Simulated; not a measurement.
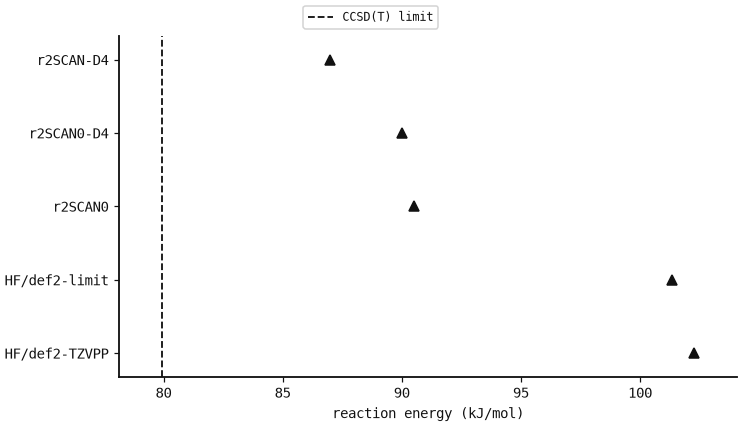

Electronic reaction energy of C₂H₆ClGa (C[CH2][GaH][Cl]) + NH₃ (N) → C₂H₈GaN (C[CH2][GaH][NH2]) + HCl (Cl) (SMILES in brackets) at several levels (functionals in def2-TZVPP unless a basis is named), isolated molecules at PBE0-D4 triple-zeta geometries, minima by their frequencies, no zero-point or thermal terms. The line is frozen-core CCSD(T) at the basis limit (MP2 extrapolated from triple and quadruple zeta, plus CCSD(T) less MP2 in a smaller set). No dispersion term is added to r2SCAN0.

> What do zero-point energy and temperature add?

Zero-point change −8.5 kJ/mol; at 298.15 K and 1 bar the CCSD(T) limit plus thermal terms gives an enthalpy of reaction of 71.2 and a free energy of 74.6 kJ/mol (harmonic PBE0-D4 modes, ideal gas).

> Give the values.

```tsv
level	kJ/mol	less CCSD(T) limit
r2SCAN-D4	87.0	7.1
r2SCAN0-D4	90.0	10.1
r2SCAN0	90.5	10.6
HF/def2-limit	101.3	21.4
HF/def2-TZVPP	102.3	22.3
CCSD(T) limit	79.9	0.0
```

Caveats: no scalar relativity up to krypton; outer-core shells are correlated without core-valence functions, which makes the correlated values less sure; one conformer of each flexible molecule.
